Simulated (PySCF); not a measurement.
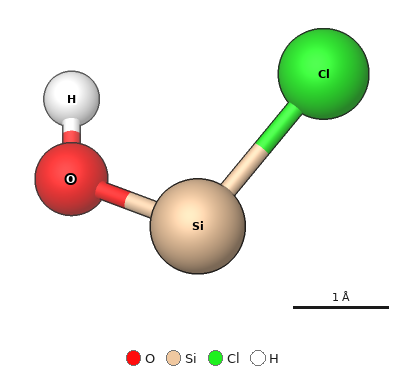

**Figure 1.** The structure as given in the input (ball-and-stick view, seen at a tilt). Bond lengths as drawn: Cl–Si 2.11 Å, H–O 0.96 Å and O–Si 1.64 Å.

## SiHClO: property calculation

System: SiHClO.
Method: HF/cc-pVDZ, RHF (PySCF 2.14.0).

The geometry comes from this level: PBE0-D4/def2-TZVP.

**The input (calc.py)**
```python
import numpy
from pyscf import gto, scf, lo

molecule = gto.M(
    atom='input.xyz',
    max_memory=1860,
    basis='cc-pvdz',
    verbose=3,
)

myscf = molecule.RHF()
myscf.conv_tol = 0.0001
myscf.kernel()

etot = myscf.e_tot
print('E(%s) = %.9f' % ('HF', etot))
myscf.analyze()
quad = myscf.quad_moment()
occ = myscf.mo_coeff[:, myscf.mo_occ > 0]
iaos = lo.vec_lowdin(lo.iao.iao(molecule, occ), myscf.get_ovlp())
c = iaos.T @ myscf.get_ovlp() @ occ
pop_iao, q_iao = scf.hf.mulliken_pop(lo.iao.reference_mol(molecule), (c * myscf.mo_occ[myscf.mo_occ > 0]) @ c.T, numpy.eye(c.shape[0]), verbose=0)
print('IAO charges', numpy.round(q_iao, 4))
```

**File input.xyz**
```
4
ClHOSi
O     -0.911800     0.450200    -0.308700
Si    -0.434200    -0.789700     0.647000
Cl     1.662300    -0.701000     0.421400
H     -0.260800     0.980400    -0.780000
```

Launch command:
```bash
OMP_NUM_THREADS=1 python calc.py
```

**Output**
```
converged SCF energy = -823.948687630321
E(HF) = -823.948687630
**** MO energy ****
MO #1   energy= -104.82016678029   occ= 2
MO #2   energy= -68.8613463020146  occ= 2
MO #3   energy= -20.5923746215372  occ= 2
MO #4   energy= -10.5490480918395  occ= 2
MO #5   energy= -8.01567626448774  occ= 2
MO #6   energy= -8.01374870311253  occ= 2
MO #7   energy= -8.01345786501185  occ= 2
MO #8   energy= -6.20129241702678  occ= 2
MO #9   energy= -4.30350042078884  occ= 2
MO #10  energy= -4.30232725595671  occ= 2
MO #11  energy= -4.30132876760001  occ= 2
MO #12  energy= -1.37417002635753  occ= 2
MO #13  energy= -1.09061271496673  occ= 2
MO #14  energy= -0.765906118997585 occ= 2
MO #15  energy= -0.635739962053878 occ= 2
MO #16  energy= -0.554430241189217 occ= 2
MO #17  energy= -0.547192013660188 occ= 2
MO #18  energy= -0.469257923381262 occ= 2
MO #19  energy= -0.465891587139076 occ= 2
MO #20  energy= -0.370840555764438 occ= 2
MO #21  energy= 0.0468531032503878 occ= 0
MO #22  energy= 0.141795199664513  occ= 0
MO #23  energy= 0.179987173020431  occ= 0
MO #24  energy= 0.22261547490186   occ= 0
MO #25  energy= 0.379249374462586  occ= 0
MO #26  energy= 0.437621182777699  occ= 0
MO #27  energy= 0.447194283700546  occ= 0
MO #28  energy= 0.517070817939498  occ= 0
MO #29  energy= 0.521194008583179  occ= 0
MO #30  energy= 0.562373228230806  occ= 0
MO #31  energy= 0.591350809607472  occ= 0
MO #32  energy= 0.59755526167665   occ= 0
MO #33  energy= 0.778155586067862  occ= 0
MO #34  energy= 0.788916259489818  occ= 0
MO #35  energy= 0.822843489022586  occ= 0
MO #36  energy= 0.849563955338129  occ= 0
MO #37  energy= 0.940057938001887  occ= 0
MO #38  energy= 0.99128386110836   occ= 0
MO #39  energy= 0.991690696989026  occ= 0
MO #40  energy= 1.03586953154449   occ= 0
MO #41  energy= 1.1029155918935    occ= 0
MO #42  energy= 1.11563681547473   occ= 0
MO #43  energy= 1.25754552958744   occ= 0
MO #44  energy= 1.33116059905923   occ= 0
MO #45  energy= 1.38646264107693   occ= 0
MO #46  energy= 1.49585622282316   occ= 0
MO #47  energy= 1.58877680431106   occ= 0
MO #48  energy= 1.69446630119391   occ= 0
MO #49  energy= 2.1096827000946    occ= 0
MO #50  energy= 2.42343671361255   occ= 0
MO #51  energy= 2.99653106699796   occ= 0
MO #52  energy= 3.14189646350188   occ= 0
MO #53  energy= 3.24804556811224   occ= 0
MO #54  energy= 3.40776971565655   occ= 0
MO #55  energy= 4.00225389071542   occ= 0
 ** Mulliken atomic charges  **
charge of    0O =     -0.72592
charge of    1Si =      0.74940
charge of    2Cl =     -0.36299
charge of    3H =      0.33952
Dipole moment(X, Y, Z, Debye): -0.44506,  0.75624, -0.57059
Traceless quadrupole moment (Debye*A):

IAO charges [-0.7967  0.8142 -0.3859  0.3683]
```

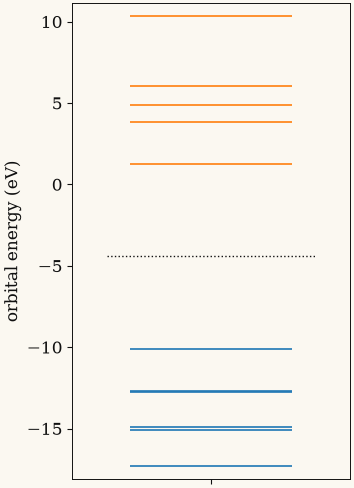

**Figure 2.** Orbital energies near the frontier; the dotted line parts filled from empty levels, and levels within 0.02 eV of each other stand side by side. Highest filled −10.09 eV, lowest empty 1.27 eV, 11.36 eV apart.

**Key numbers**

| quantity | value |
| --- | --- |
| outcome | converged |
| total energy | −823.948688 hartree |
| basis functions | 55 |
| HOMO | −10.09 eV |
| LUMO | 1.27 eV |
| dipole moment | 1.05 D |
| hardware | 1 thread of Arm Neoverse V1, 24 GiB of memory available, shared host |
| wall time | 1.1 s |
| peak memory | 0.13 GiB |
